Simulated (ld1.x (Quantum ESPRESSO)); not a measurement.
# An ultrasoft potential for Tb, from input to tests

Aim: build the potential from the settings below, then test how well it stands in for the atom: other configurations, scattering, ghost states and the plane-wave cutoff that it needs.

Method: ld1.x (Quantum ESPRESSO) 7.5, PBEsol, scalar-relativistic.

**1. The atom and the settings**

The settings as typed:

```json
{
 "element": "terbium (Tb, Z = 65)",
 "type": "ultrasoft",
 "frozen core": "[Xe]",
 "valence charge": "11",
 "reference configuration": "4f9 5d0 6s1 6p0 (charge +1)",
 "partial waves": "6s (bound): rcut 2.60, rcutus 3.60 bohr; 6s channel at 1.2 Ry: rcut 2.60, rcutus 3.60 bohr; 6p (bound, empty): rcut 3.60, rcutus 4.75 bohr; 6p channel at 0.9 Ry: rcut 3.60, rcutus 4.75 bohr; 5d (bound, empty): rcut 2.70, rcutus 3.50 bohr; 5d channel at 1 Ry: rcut 2.70, rcutus 3.50 bohr; 4f (bound): rcut 0.95, rcutus 1.05 bohr; 4f channel at 0.8 Ry: rcut 0.95, rcutus 1.05 bohr",
 "local potential": "all-electron potential smoothed inside 1.90 bohr (lloc = -2)",
 "core correction": "not asked for",
 "augmentation charge": "PSQ, radius 0.80 bohr"
}
```

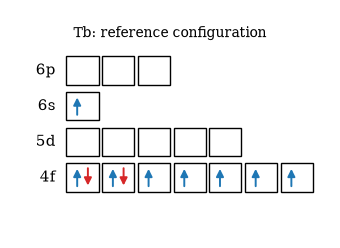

The outer shells as boxes. The arrows follow Hund's rule for the drawing; the calculation itself is spin-unpolarised.

An earlier all-electron run gives the scale for the radii.

All-electron outer shells of the reference configuration (PBEsol, scalar-relativistic, ld1.x):

| shell | level (eV) | outermost node (bohr) | outermost maximum (bohr) |
| --- | --- | --- | --- |
| 5s | -53.95 | 0.64 | 1.18 |
| 5p | -31.27 | 0.69 | 1.35 |
| 4f | -9.43 | – | 0.56 |
| 6s | -8.73 | 1.59 | 3.28 |
| 5d | -6.97 | 0.78 | 2.02 |
| 6p | -5.36 | 1.92 | 4.21 |

**2. Generation**

Input file Tb.in:

```
 &input
   title='Tb', zed=65., rel=1, dft='PBESOL', iswitch=3,
   config='[Xe] 4f9 5d0 6s1 6p0',
   nld=4, rlderiv=5.15, eminld=-3.0, emaxld=5.0, deld=0.02
 /
 &inputp
   pseudotype=3, tm=.true., lloc=-2, rcloc=1.90,
   nlcc=.false.,
   which_augfun='PSQ', rmatch_augfun=0.80,
   file_pseudopw='Tb.UPF', file_wfcaegen='ae.wfc', file_wfcncgen='nc.wfc', file_beta='beta', file_chi='chi', file_wfcusgen='us.wfc'
 /
8
6S  1  0   1.00   0.00  2.60  3.60  0.0
6S  1  0   0.00   1.20  2.60  3.60  0.0
6P  2  1   0.00   0.00  3.60  4.75  0.0
6P  2  1   0.00   0.90  3.60  4.75  0.0
5D  3  2   0.00   0.00  2.70  3.50  0.0
5D  3  2   0.00   1.00  2.70  3.50  0.0
4F  4  3   9.00   0.00  0.95  1.05  0.0
4F  4  3   0.00   0.80  0.95  1.05  0.0
 &test
   configts(1)='4f9 5d0 6s1 6p0'
 /
```

The run is started by

```
$ ld1.x < Tb.in > Tb.out
```

What the program wrote to Tb.out (without the banner and most projector matrices):

```text
     Program LD1 v.7.5
     --------------------------- All-electron run ----------------------------

     Tb
     scalar relativistic calculation

     atomic number is 65.00
     dft =PBESOL   lsd =0 sic =0 latt =0  beta=0.20 tr2=1.0E-14
     Exchange-correlation= PBESOL
                           (   1   4  10   8   0   0   0)
     mesh =1263 r(mesh) =  99.54529 a.u. xmin = -7.00 dx = 0.01250
     1 Ry =  13.60569312 eV, c = 137.03599908

     n l     nl                  e(Ry)          e(Ha)          e(eV)
     1 0     1S 1( 2.00)     -3810.7047     -1905.3524    -51847.2789
     2 0     2S 1( 2.00)      -632.1038      -316.0519     -8600.2108
     2 1     2P 1( 6.00)      -561.7755      -280.8878     -7643.3451
     3 0     3S 1( 2.00)      -140.5412       -70.2706     -1912.1604
     3 1     3P 1( 6.00)      -118.8568       -59.4284     -1617.1287
     4 0     4S 1( 2.00)       -28.1888       -14.0944      -383.5279
     4 1     4P 1( 6.00)       -21.0500       -10.5250      -286.3995
     3 2     3D 1(10.00)       -90.5994       -45.2997     -1232.6682
     5 0     5S 1( 2.00)        -3.9655        -1.9828       -53.9538
     5 1     5P 1( 6.00)        -2.2983        -1.1491       -31.2700
     4 2     4D 1(10.00)       -11.2564        -5.6282      -153.1506
     4 3     4F 1( 9.00)        -0.6934        -0.3467        -9.4344
     5 2     5D 1( 0.00)        -0.5124        -0.2562        -6.9718
     6 0     6S 1( 1.00)        -0.6417        -0.3208        -8.7302
     6 1     6P 1( 0.00)        -0.3940        -0.1970        -5.3608

     final scf error:  4.3E-15 reached in  34 iterations

     Etot =  -23409.575763 Ry,  -11704.787881 Ha, -318503.503968 eV

     Ekin =   25196.103507 Ry,   12598.051754 Ha,  342810.452216 eV
     Encl =  -57190.621173 Ry,  -28595.310586 Ha, -778118.041190 eV
     Eh   =    9088.518872 Ry,    4544.259436 Ha,  123655.598718 eV
     Exc  =    -503.576970 Ry,    -251.788485 Ha,   -6851.513712 eV

     normalization and overlap integrals

     s(1S/1S) =  1.000000  <r> =   0.0215  <r2> =    0.0006  r(max) =   0.0136
     s(2S/2S) =  1.000000  <r> =   0.0915  <r2> =    0.0099  r(max) =   0.0772
     s(2P/2P) =  1.000000  <r> =   0.0809  <r2> =    0.0080  r(max) =   0.0632
     s(3S/3S) =  1.000000  <r> =   0.2395  <r2> =    0.0655  r(max) =   0.2205
     s(3P/3P) =  1.000000  <r> =   0.2382  <r2> =    0.0657  r(max) =   0.2150
     s(4S/4S) =  1.000000  <r> =   0.5416  <r2> =    0.3311  r(max) =   0.5031
     s(4P/4P) =  1.000000  <r> =   0.5738  <r2> =    0.3747  r(max) =   0.5289
     s(3D/3D) =  1.000000  <r> =   0.2166  <r2> =    0.0551  r(max) =   0.1761
     s(5S/5S) =  1.000000  <r> =   1.3261  <r2> =    1.9808  r(max) =   1.1772
     s(5P/5P) =  1.000000  <r> =   1.5688  <r2> =    2.8028  r(max) =   1.3507
     s(4D/4D) =  1.000000  <r> =   0.6240  <r2> =    0.4522  r(max) =   0.5491
     s(4F/4F) =  1.000000  <r> =   0.9021  <r2> =    1.1228  r(max) =   0.5561
     s(5D/5D) =  1.000000  <r> =   2.7891  <r2> =    9.3929  r(max) =   2.0150
     s(6S/6S) =  1.000000  <r> =   3.7510  <r2> =   15.8319  r(max) =   3.2809
     s(6P/6P) =  1.000000  <r> =   4.8445  <r2> =   26.4333  r(max) =   4.2127

     ------------------------ End of All-electron run ------------------------

     --------------------- Generating US pseudopotential ---------------------

      Generating local potential from pseudized AE potential:
      Matching radius rcloc =   1.9000
      Enforcing V''(0)=0 (lloc=-2)

      Local pseudo, rcloc= 1.917 Estimated cut-off energy=     8.62 Ry
      Wfc-us  6S rcutus= 3.581  Estimated cut-off energy=     3.59 Ry
      Wfc-us  6S rcutus= 3.581  Estimated cut-off energy=     7.62 Ry
      Wfc-us  6P rcutus= 4.714  Estimated cut-off energy=     3.46 Ry
      Wfc-us  6P rcutus= 4.714  Estimated cut-off energy=     7.15 Ry
      Wfc-us  5D rcutus= 3.492  Estimated cut-off energy=     9.50 Ry
      Wfc-us  5D rcutus= 3.492  Estimated cut-off energy=     8.60 Ry
      Wfc-us  4F rcutus= 1.052  Estimated cut-off energy=   141.92 Ry
      Wfc-us  4F rcutus= 1.052  Estimated cut-off energy=   154.83 Ry

     Q pseudized with Bessel functions
     Expected ecutrho=     866.3587 due to l1=  2   l2=  3

     ------------------- End of pseudopotential generation -------------------

     [... the all-electron block is printed once more ...]


     Computing logarithmic derivative in   5.17781
     Computing logarithmic derivative in   5.17781
     Computing the partial wave expansion
     R is outside the sphere for l=    0 j= 0.00
     R is outside the sphere for l=    0 j= 0.00
     R is outside the sphere for l=    1 j= 0.00
     R is outside the sphere for l=    1 j= 0.00
     R is outside the sphere for l=    2 j= 0.00
     R is outside the sphere for l=    2 j= 0.00
     R is outside the sphere for l=    3 j= 0.00
     R is outside the sphere for l=    3 j= 0.00

     ---------------------- Testing the pseudopotential ----------------------

     Tb
     scalar relativistic calculation

     atomic number is 65.00   valence charge is 11.00
     dft =PBESOL   lsd =0 sic =0 latt =0  beta=0.20 tr2=1.0E-14
     mesh =1263 r(mesh) =  99.54529 xmin = -7.00 dx = 0.01250

     n l     nl             e AE (Ry)        e PS (Ry)    De AE-PS (Ry)
     4 3     4F   1( 9.00)       -0.69342       -0.69342        0.00000
     3 2     5D   1( 0.00)       -0.51242       -0.51242        0.00000
     1 0     6S   1( 1.00)       -0.64166       -0.64166        0.00000
     2 1     6P   1( 0.00)       -0.39401       -0.39401        0.00000

     eps = 9.8E-15  iter = 12

     Etot =  -23409.575763 Ry,  -11704.787881 Ha, -318503.503968 eV
     Etotps =   -92.995544 Ry,     -46.497772 Ha,   -1265.268829 eV

     Ekin =     112.169572 Ry,      56.084786 Ha,    1526.144779 eV
     Encl =    -217.920442 Ry,    -108.960221 Ha,   -2964.958657 eV
     Ehrt =      90.766014 Ry,      45.383007 Ha,    1234.934528 eV
     Ecxc =     -15.168922 Ry,      -7.584461 Ha,    -206.383697 eV
     Epseu=     -62.841766 Ry,     -31.420883 Ha,    -855.005782 eV

     ---------------------- End of pseudopotential test ----------------------
```

It took 1.9 s on 1 thread of Neoverse-N1, shared host. This counts the later configuration tests of the new file too.

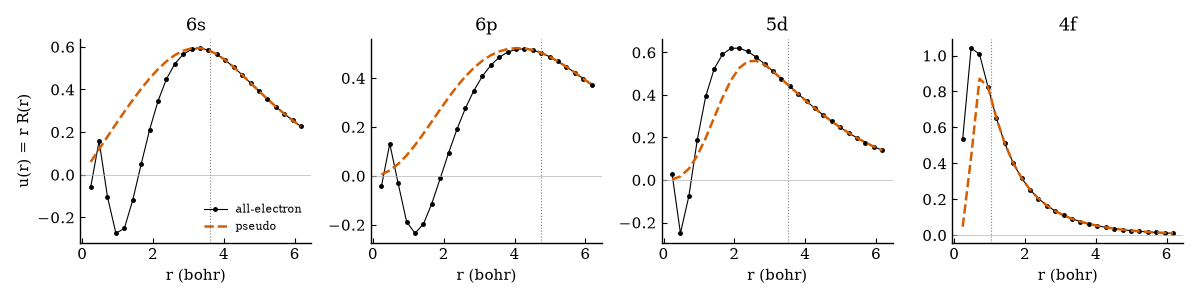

Bound waves of the atom and their pseudo partners (6s, 6p, 5d, 4f), with the matching radii dotted. The curves join 26 sampled radii, too few to resolve the innermost nodes.

**3. Transferability test**

Input file Tb.test.in:

```
 &input
   title='Tb', zed=65., rel=1, dft='PBESOL', iswitch=2,
   config='[Xe] 4f9 5d0 6s1 6p0'
 /
 &test
   file_pseudo='Tb.UPF', nconf=8,
   configts(1)='4f9 5d0 6s1 6p0',
   configts(2)='4f9 5d0 6s2 6p0',
   configts(3)='4f9 5d0 6s0 6p0',
   configts(4)='4f8 5d0 6s0 6p0',
   configts(5)='4f7 5d0 6s0 6p0',
   configts(6)='4f9 5d1 6s1 6p0',
   configts(7)='4f9 5d0 6s1 6p1',
   configts(8)='4f8 5d1 6s1 6p0'
 /
```

The run is started by

```
$ ld1.x < Tb.test.in > Tb.test.out
```

Tb.test.out, the pseudopotential blocks:

```text
     ---------------------- Testing the pseudopotential ----------------------

     Tb
     scalar relativistic calculation

     atomic number is 65.00   valence charge is 11.00
     dft =PBESOL   lsd =0 sic =0 latt =0  beta=0.20 tr2=1.0E-14
     mesh =1263 r(mesh) =  99.54529 xmin = -7.00 dx = 0.01250

     n l     nl             e AE (Ry)        e PS (Ry)    De AE-PS (Ry)
     4 3     4F   1( 9.00)       -0.69342       -0.69342        0.00000
     3 2     5D   1( 0.00)       -0.51242       -0.51242        0.00000
     1 0     6S   1( 1.00)       -0.64166       -0.64166        0.00000
     2 1     6P   1( 0.00)       -0.39401       -0.39401        0.00000

     eps = 6.0E-15  iter = 14

     Etot =  -23409.575763 Ry,  -11704.787881 Ha, -318503.503969 eV
     Etotps =   -92.995543 Ry,     -46.497772 Ha,   -1265.268825 eV

     Ekin =     112.169573 Ry,      56.084786 Ha,    1526.144783 eV
     Encl =    -217.920442 Ry,    -108.960221 Ha,   -2964.958657 eV
     Ehrt =      90.766014 Ry,      45.383007 Ha,    1234.934528 eV
     Ecxc =     -15.168922 Ry,      -7.584461 Ha,    -206.383697 eV
     Epseu=     -62.841766 Ry,     -31.420883 Ha,    -855.005782 eV

     ---------------------- End of pseudopotential test ----------------------
```

7 tests gave no usable energy difference (4f9 5d0 6s2 6p0; 4f9 5d0 6s0 6p0; 4f8 5d0 6s0 6p0; 4f7 5d0 6s0 6p0; others); the test run stopped with "negative rho".

**4. Scattering by logarithmic derivatives**

Taken from the files of the generation run. The phase is arctan(r·u′/u) with u = r·R, unwrapped, with energies in Ry. A pole is an energy at which the radial function vanishes at the test radius. The pseudo phase is shifted by a multiple of π to meet the all-electron one at the reference energy. Levels narrower than the energy grid can be missing from the poles. Where the grid stepped over a known ghost or core level, its pole and its step of π were put in at the level's energy. The last column is the largest difference on the grid between −1 and +1 Ry.

| channel | radius (bohr) | reference (Ry) | poles AE | poles PS | window around the reference with phases within 0.05 rad (Ry) | largest difference near zero (rad) |
| --- | --- | --- | --- | --- | --- | --- |
| s | 5.18 | -0.64 | -0.45, 1.50, 4.53 | -1.51, -0.45, 1.50, 4.16 | -1.5 to 2.6 | 0.004 |
| p | 5.18 | -0.39 | -2.29, 0.01, 2.12 | 0.00, 0.79, 2.24, 4.89 | -2.3 to 0.7 | 3.122 |
| d | 5.18 | -0.51 | -0.45, 0.93, 3.29 | -0.45, 0.93, 3.07 | below 1.8 | 0.016 |
| f | 5.18 | -0.69 | -0.69, 0.73, 2.49 | -0.69, 0.73, 2.49 | below 3.6 | 0.000 |

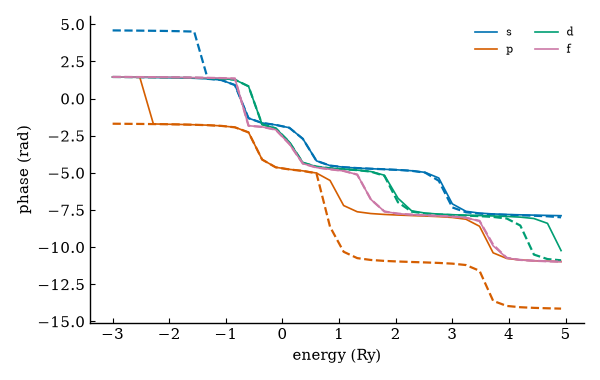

All-electron (solid) and pseudo (dashed) phases against energy.

**5. Cutoff and ghost test in a Bessel basis**

This step uses the generator's waves and projectors in a separate script. Basis: spherical Bessel functions vanishing at 20 bohr, q² up to the cutoff; potential fixed at the reference.

All-electron valence levels (Ry): 6s -0.6417, 6p -0.3940, 5d -0.5124, 4f -0.6934. The lowest levels of each channel (Ry) by cutoff; the last column sums, over occupied levels, occupation times the distance from the level at 400 Ry. A positive value at high cutoff is not a bound level.

| cutoff (Ry) | s #1 | s #2 | p #1 | d #1 | f #1 | Σ f·Δε (mRy) |
| --- | --- | --- | --- | --- | --- | --- |
| 8 | -1.1011 | -0.6416 | -0.3940 | -0.5122 | -0.0761 | 5556.6 |
| 25 | -1.5139 | -0.6417 | -0.3940 | -0.5124 | -0.0765 | 5553.4 |
| 50 | -1.5148 | -0.6417 | -0.3940 | -0.5124 | -0.0773 | 5546.2 |
| 100 | -1.5148 | -0.6417 | -0.3940 | -0.5124 | -0.6638 | 267.6 |
| 180 | -1.5148 | -0.6417 | -0.3940 | -0.5124 | -0.6926 | 7.7 |
| 300 | -1.5148 | -0.6417 | -0.3940 | -0.5124 | -0.6935 | 0.4 |
| 400 | -1.5148 | -0.6417 | -0.3940 | -0.5124 | -0.6935 | 0.0 |

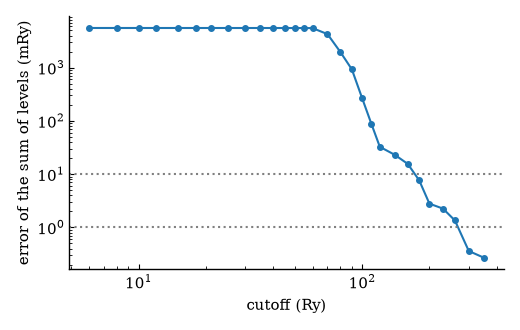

Occupation-weighted error of the valence levels against the cutoff; the dotted lines mark 10 and 1 mRy.

The sum stays within 10 mRy from 180 Ry and within 1 mRy from 300 Ry. The sum leaves out empty levels, which can need more. Ghost test: ghost state, bound below the all-electron valence or empty levels of the same l: s at -20.6 eV.

**6. Outcome**

```
                                                quantity                        value
               cutoffs for 10 and 1 mRy, occupied levels            180 Ry and 300 Ry
                                            bound ghosts               s at -20.61 eV
                                     configuration tests  no usable energy difference
largest phase difference near zero energy, channels read                    3.122 rad
         lowest eigenvalue of the overlap (Bessel basis)                    0.519 (s)
               density cutoff estimated by the generator                       866 Ry
```

In words: A bound ghost (s) makes it unfit for use: electrons can fall into a state that the atom doesn't have. The test run broke off, so later configurations gave nothing; no test gave an energy difference. It counts as very hard, with 180 Ry needed at the looser tolerance. The slowest occupied level is 4f: taken alone it needs 180 Ry to come within 1 mRy, against 6 Ry or less for 6s. Of the channels read, p scatters worst near zero energy, by up to 3.12 rad. A step near π is an extra or missing state, not a misfit of shape. The pseudo curves have poles with no partner nearby in the atom's: s at -1.51 Ry, p at 0.79 Ry. At positive energy that is a spurious or a displaced resonance. All of this concerns the isolated atom, not yet a solid.
